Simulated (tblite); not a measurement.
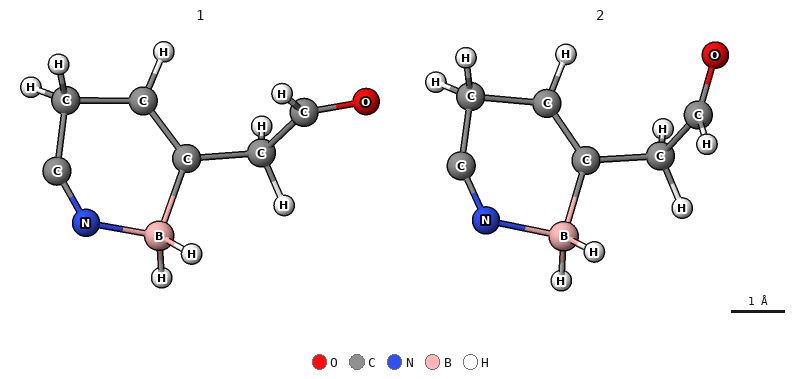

Two geometries of C6H8BNO, drawn at one scale. One is the start of a relaxation, the other its converged end. The picture is a ball-and-stick view, seen at a tilt.

Theory: GFN2-xTB geometry optimisation, gas phase (tblite 0.8.0). 

Which one is relaxed?

Answer. Structure 2 is the relaxed one. The largest move after the best rigid fit is that of the O atom, 1.33 Å. By element the largest moves are O 1.33 Å, H 1.08 Å, C 0.13 Å, B 0.09 Å, N 0.08 Å. Near-neighbour distances that change, for instance: B–N 1.478 → 1.583 Å, C–C 1.385 → 1.329 Å, B–C 1.667 → 1.631 Å, C–O 1.233 → 1.200 Å. Among the angles between lasting bonds that change: C–C–H 121.4° → 113.5°, C–C–C 110.8° → 104.7°, O–C–C 119.6° → 125.2°. Among other motions, torsion angles change about C–C by about 75°. Over 124 geometry steps the energy falls by 42.0 kJ/mol.

Timing: the GFN2-xTB geometry optimisation behind this (17 atoms in its input) needed 1.4 s of wall time on one thread of Arm Neoverse N1, with a peak memory of 0.18 GiB. The host was shared with other jobs.
